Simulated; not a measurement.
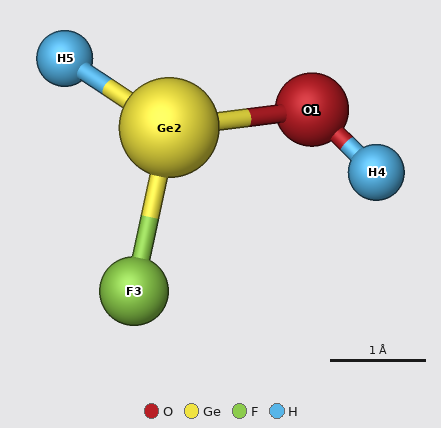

**Figure 1.** The input geometry (ball-and-stick view, seen at a tilt; atoms are numbered from 1 in the order of the input). Sticks mark near contacts. Bond lengths as drawn: F–Ge 1.76 Å, Ge–H 1.57 Å, Ge–O 1.79 Å and H–O 0.97 Å.

Single-point calculation of GeH$_{2}$OF

The run: single-point calculation of GeH$_{2}$OF, multiplicity 2. Method and program: PBE/def2-SVP, UKS.

The geometry was optimised with B3LYP/def2-SVP.

What the program printed:
```
Functional definition: PBE
  name "PBE"
  parameter kappa = 0.804
  parameter beta = 0.06672455060314922
  exchange = pbe_x(kappa = kappa, mu = beta*pi^2/3)
  correlation = pbe_c(beta = beta)
758 factors; their error is unknown
mean field evaluation 1: about -61283.6690 eV, gradient 4.6e1 eV
mean field evaluation 2: about -61218.7036 eV, gradient 1.2e2 eV
mean field evaluation 4: about -61290.1072 eV, gradient 1.5e1 eV
mean field evaluation 8: about -61290.9085 eV, gradient 6.2e-2 eV
mean field evaluation 16: about -61290.8623 eV, gradient 5.6e-5 eV
mean field -61290.86226924 eV, -2252.3976439559 hartree, gradient 5.6e-5 eV, S^2 0.751753; 0 other end points of the search recorded, 0 dependent functions left out
reference -61290.86229741 eV, -2252.3976449913 hartree; 26, 25 occupied and 44, 45 virtual orbitals, 758 factors
Total energy: -61290.86229741 eV, -2252.3976449913 hartree
```

This output came from the following input.

Input:
```yaml
crystal:
  periodic: [false, false, false]
  atoms:
    - {symbol: O, position_ang: [-0.638247, 1.276448, -0.655395]}
    - {symbol: Ge, position_ang: [-0.111445, -0.078179, 0.381692]}
    - {symbol: F, position_ang: [-1.344062, -1.323352, 0.206984]}
    - {symbol: H, position_ang: [-0.952076, 1.001906, -1.529414]}
    - {symbol: H, position_ang: [-0.215469, 0.479778, 1.846032]}
basis:
  gaussian:
    orbitals: def2-SVP
magnetization:
  spin_polarized: true
  initial_magnetization: 1
hamiltonian:
  xc: pbe
```

Launched with:
```bash
dft run molecule.yaml --threads 1 --pin off --max-ram 3480MiB --events-out events.jsonl --progress --plain --runs-dir runs
```

Summary:

| quantity | value |
| --- | --- |
| outcome | converged |
| total energy | −2252.397645 hartree |
| basis functions | 70 |
| ⟨S²⟩ | 0.752 |
| SCF solution under orbital rotations | stable |
| hardware | 1 thread of Arm Neoverse V2, 24 GiB of memory available, shared host |
| wall time | 1.6 s |
| peak memory | 0.11 GiB |
